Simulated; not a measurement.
**Run report: CH$_{10}$N$_{2}$SSi, nudged elastic band (part 2 of 2)**

Continued. System: CH$_{10}$N$_{2}$SSi. Method: RKS B3LYP/6-31G*. It belongs to a series of runs on one base structure; here: band between the two ends.

Geometry of the input (Å):
```
Si 0.5338  0.8660  -0.8967
N  0.3445  -0.2906  0.4055
C  -0.4878  -1.4901  0.2829
H  1.3457  1.9520  -0.2964
H  -0.8498  1.2520  -1.2697
N  1.3039  0.4454  -2.3911
H  -0.6256  0.6704  2.0927
S  -1.2431  1.0582  3.2478
H  1.1806  -0.4680  0.9560
H  -1.4016  -1.2380  -0.2663
H  0.0060  -2.3170  -0.2490
H  -0.7901  -1.8512  1.2729
H  0.8192  -0.1010  -3.0936
H  2.3044  0.2924  -2.4383
H  -2.4399  1.2193  2.6433
```

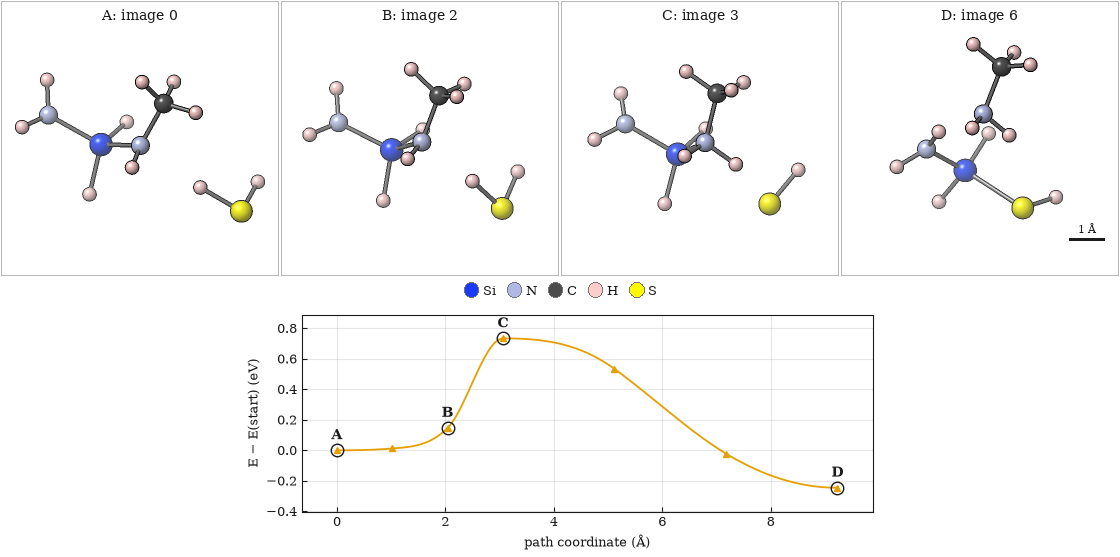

**Figure 1.** Images of the last band (counted from 0; ball-and-stick, seen at a tilt) above the energy along the path; the line is a cubic interpolation that uses the forces. The highest image is number 3, 0.733 eV above the start and 0.979 eV above the end (the climbing image); the end lies 0.245 eV below the start. The path is 9.23 Å long. The band converged in 30 iterations.

```
Total energy: -22893.40768637 eV, -841.3172147652 hartree
Atom 0 at     0.338696     0.993528    -0.510797 Å, force    -0.010574    -0.008408    -0.018860 eV/Å
Atom 1 at     0.292663    -0.438942     0.739162 Å, force    -0.008214    -0.004913    -0.003915 eV/Å
Atom 2 at    -0.492215    -1.631277     0.332954 Å, force     0.004042     0.002568    -0.001078 eV/Å
Atom 3 at     1.269903     1.984210     0.049164 Å, force    -0.001294    -0.001525     0.003568 eV/Å
Atom 4 at    -1.044001     1.191491    -0.969625 Å, force     0.003632     0.004419     0.000390 eV/Å
Atom 5 at     1.150212     0.316224    -1.890173 Å, force    -0.009861     0.005258     0.007358 eV/Å
Atom 6 at    -0.175993     0.102026     1.561211 Å, force    -0.000844    -0.006465    -0.001039 eV/Å
Atom 7 at    -1.003267     1.873141     2.038438 Å, force     0.006462     0.009242     0.015603 eV/Å
Atom 8 at     1.243153    -0.708700     1.005479 Å, force     0.000842     0.003321     0.008080 eV/Å
Atom 9 at    -1.536694    -1.328955     0.227462 Å, force     0.001126    -0.000374    -0.000746 eV/Å
Atom 10 at    -0.120055    -2.011539    -0.621341 Å, force     0.001907     0.000549     0.000577 eV/Å
Atom 11 at    -0.422691    -2.408650     1.097692 Å, force     0.000265     0.000839     0.001024 eV/Å
Atom 12 at     0.648740     0.062965    -2.731392 Å, force     0.012278    -0.004257    -0.002179 eV/Å
Atom 13 at     2.132069     0.477021    -2.074681 Å, force    -0.002345     0.001418    -0.003576 eV/Å
Atom 14 at    -2.280318     1.527359     1.746444 Å, force     0.002578    -0.001673    -0.005206 eV/Å
Dipole moment:     0.634296    -1.298534    -1.055668 e Å
this run last wrote the band of iteration 30 to [file]
```

### The last band as extended XYZ (Å, eV, eV/Å)
```
15
Properties=species:S:1:pos:R:3:forces:R:3 image=0 energy=-22894.14075
Si    0.5338    0.8660   -0.8967   -0.0009  -0.0079  -0.0102
N     0.3445   -0.2906    0.4055   -0.0010   0.0010  -0.0165
C    -0.4878   -1.4901    0.2829    0.0067   0.0018   0.0040
H     1.3457    1.9520   -0.2964    0.0014   0.0009   0.0004
H    -0.8498    1.2520   -1.2697   -0.0006   0.0015   0.0016
N     1.3039    0.4454   -2.3911    0.0033  -0.0171  -0.0073
H    -0.6256    0.6704    2.0927   -0.0163   0.0076   0.0139
S    -1.2431    1.0582    3.2478   -0.0066  -0.0028  -0.0181
H     1.1806   -0.4680    0.9560    0.0048   0.0018   0.0049
H    -1.4016   -1.2380   -0.2663   -0.0029   0.0004   0.0002
H     0.0060   -2.3170   -0.2490   -0.0023  -0.0002  -0.0010
H    -0.7901   -1.8512    1.2729   -0.0040  -0.0062   0.0044
H     0.8192   -0.1010   -3.0936    0.0096   0.0185   0.0231
H     2.3044    0.2924   -2.4383   -0.0109   0.0036  -0.0045
H    -2.4399    1.2193    2.6433    0.0198  -0.0030   0.0049
15
Properties=species:S:1:pos:R:3:forces:R:3 image=1 energy=-22894.12921
Si    0.5359    0.8285   -0.7398    0.0022   0.0003  -0.0047
N     0.3910   -0.4379    0.4617    0.0003   0.0015  -0.0031
C    -0.4594   -1.6151    0.2710    0.0005   0.0006  -0.0002
H     1.3929    1.8458   -0.0853    0.0036  -0.0013  -0.0052
H    -0.8589    1.2621   -1.0048    0.0029   0.0015  -0.0043
N     1.2222    0.5307   -2.3011    0.0036   0.0003  -0.0070
H    -0.6105    0.6517    2.0522   -0.0041   0.0001   0.0043
S    -1.3222    1.3269    3.0015   -0.0093  -0.0106   0.0175
H     1.2461   -0.6654    0.9620    0.0003   0.0029  -0.0003
H    -1.4410   -1.2945   -0.0956    0.0030   0.0012  -0.0091
H    -0.0541   -2.3434   -0.4480    0.0048  -0.0061   0.0082
H    -0.6206   -2.1318    1.2238   -0.0069   0.0088   0.0052
H     0.6915    0.0638   -3.0260    0.0004  -0.0007  -0.0047
H     2.2162    0.3755   -2.4174    0.0015  -0.0023  -0.0057
H    -2.3290    1.6030    2.1458   -0.0026   0.0038   0.0093
15
Properties=species:S:1:pos:R:3:forces:R:3 image=2 energy=-22893.99433
Si    0.4733    0.8337   -0.5972    0.0529  -0.0662  -0.0482
N     0.3533   -0.4852    0.5689    0.0298  -0.0164  -0.0668
C    -0.4877   -1.6483    0.2691    0.0173  -0.0047  -0.0175
H     1.2909    1.8732    0.0681   -0.0028  -0.0403  -0.0066
H    -0.9317    1.2092   -0.8928    0.0444  -0.0058   0.0246
N     1.2060    0.5155   -2.1244    0.0121   0.0743  -0.1076
H    -0.4928    0.6314    1.8812   -0.1400   0.2386   0.1418
S    -1.1191    1.6975    2.5096   -0.0675  -0.0619   0.1912
H     1.2350   -0.7560    0.9970   -0.0008  -0.0047   0.0039
H    -1.5290   -1.3235    0.1595    0.0108  -0.0069  -0.0210
H    -0.1960   -2.1676   -0.6557   -0.0185  -0.0754   0.0000
H    -0.4545   -2.3716    1.0905    0.0009   0.0209   0.0171
H     0.7051    0.0418   -2.8637    0.0333  -0.0257  -0.0599
H     2.2081    0.4211   -2.2194    0.0317  -0.0276  -0.0639
H    -2.2607    1.5285    1.8090   -0.0035   0.0017   0.0129
15
Properties=species:S:1:pos:R:3:forces:R:3 image=3 energy=-22893.40743
Si    0.3387    0.9935   -0.5108   -0.0106  -0.0084  -0.0189
N     0.2927   -0.4389    0.7392   -0.0082  -0.0049  -0.0039
C    -0.4922   -1.6313    0.3330    0.0040   0.0026  -0.0011
H     1.2699    1.9842    0.0492   -0.0013  -0.0015   0.0036
H    -1.0440    1.1915   -0.9696    0.0036   0.0044   0.0004
N     1.1502    0.3162   -1.8902   -0.0099   0.0053   0.0074
H    -0.1760    0.1020    1.5612   -0.0008  -0.0065  -0.0010
S    -1.0033    1.8731    2.0384    0.0065   0.0092   0.0156
H     1.2432   -0.7087    1.0055    0.0008   0.0033   0.0081
H    -1.5367   -1.3290    0.2275    0.0011  -0.0004  -0.0007
H    -0.1201   -2.0115   -0.6213    0.0019   0.0005   0.0006
H    -0.4227   -2.4087    1.0977    0.0003   0.0008   0.0010
H     0.6487    0.0630   -2.7314    0.0123  -0.0043  -0.0022
H     2.1321    0.4770   -2.0747   -0.0023   0.0014  -0.0036
H    -2.2803    1.5274    1.7464    0.0026  -0.0017  -0.0052
15
Properties=species:S:1:pos:R:3:forces:R:3 image=4 energy=-22893.60738
Si    0.1497    1.3025   -0.4017   -0.0374   0.0272   0.0109
N     0.1225   -0.5812    0.7397   -0.0217   0.0009  -0.0020
C    -0.6174   -1.7606    0.2548   -0.0205  -0.0140  -0.0149
H     0.8482    2.6055   -0.6279   -0.0569   0.1148  -0.1030
H    -1.1872    1.1585   -1.0382   -0.0217  -0.0006  -0.0106
N     1.3364    0.3863   -1.3628    0.0417  -0.0084   0.0876
H    -0.1654   -0.3200    1.6829   -0.0024  -0.0775   0.0131
S    -0.5046    2.1585    1.6385    0.0875   0.0612  -0.0493
H     1.1237   -0.7798    0.7790   -0.0232  -0.0197  -0.0385
H    -1.6690   -1.4916    0.1322   -0.0228  -0.0276  -0.0138
H    -0.2166   -2.0612   -0.7156   -0.0154  -0.0110  -0.0136
H    -0.5397   -2.6072    0.9462   -0.0209  -0.0346  -0.0210
H     1.0177   -0.4079   -1.9114    0.0541  -0.0817   0.1250
H     1.9451    0.9552   -1.9408   -0.0281   0.0895   0.0190
H    -1.6432    1.4430    1.8249    0.0877  -0.0186   0.0110
15
Properties=species:S:1:pos:R:3:forces:R:3 image=5 energy=-22894.16276
Si    0.0726    1.8863   -0.6892   -0.0238   0.0777  -0.0288
N     0.1959   -1.0377    0.6897    0.0182  -0.0454  -0.0224
C    -0.7221   -2.1115    0.3114   -0.0209  -0.0584   0.0064
H     0.4499    3.2242   -1.1975   -0.0563   0.0910  -0.0814
H    -1.2883    1.4522   -1.0854   -0.0148   0.0417  -0.0101
N     1.2318    0.8384   -1.4073   -0.0205   0.0556   0.0105
H    -0.1185   -0.5503    1.5258    0.0010  -0.0365  -0.0132
S    -0.1271    2.2740    1.4762    0.0619   0.0228  -0.0297
H     1.1181   -1.4036    0.9187    0.0004  -0.0934   0.0229
H    -1.7171   -1.6842    0.1498   -0.0043  -0.0274   0.0050
H    -0.3943   -2.5369   -0.6429   -0.0255  -0.0670   0.0120
H    -0.8123   -2.9298    1.0417   -0.0359  -0.0461   0.0207
H     1.2006   -0.1345   -1.1265    0.0324   0.0366   0.1002
H     2.1630    1.1674   -1.6260    0.0273   0.0331   0.0403
H    -1.2520    1.5460    1.6615    0.0609   0.0156  -0.0323
15
Properties=species:S:1:pos:R:3:forces:R:3 image=6 energy=-22894.38621
Si    0.0266    2.2303   -0.7130   -0.0192  -0.0254   0.0132
N     0.3804   -1.4480    0.5386    0.0000   0.0020   0.0054
C    -0.6004   -2.5154    0.3017    0.0013   0.0021  -0.0021
H     0.6324    3.4914   -1.2110    0.0083   0.0128   0.0037
H    -1.3717    2.1232   -1.2072   -0.0093   0.0021  -0.0087
N     1.0278    0.9427   -1.2282   -0.0013  -0.0164   0.0070
H     0.0083   -0.7708    1.2054    0.0004  -0.0019  -0.0038
S    -0.1768    2.2709    1.4736    0.0068   0.0116  -0.0051
H     1.2167   -1.8359    0.9729   -0.0004  -0.0012   0.0013
H    -1.5004   -2.0803   -0.1439   -0.0003  -0.0014  -0.0015
H    -0.1890   -3.2301   -0.4183   -0.0001   0.0011   0.0000
H    -0.9022   -3.0735    1.2025    0.0005   0.0002  -0.0010
H     0.8890    0.0041   -0.8326   -0.0097   0.0087  -0.0014
H     1.9961    1.1322   -1.4523    0.0140   0.0095  -0.0031
H    -1.4367    2.7593    1.5118    0.0089  -0.0039  -0.0039
```

### Summary

- outcome: converged
- highest image above the start: 0.733 eV
- highest image above the end: 0.979 eV
- hardware: 2 threads of Arm Neoverse V2, 24 GiB of memory available, shared host
- wall time: 8.9 min (CPU time 17 min)
- peak memory: 0.24 GiB

### Remarks

Whether the highest image is a saddle point, and of what order, was not checked.
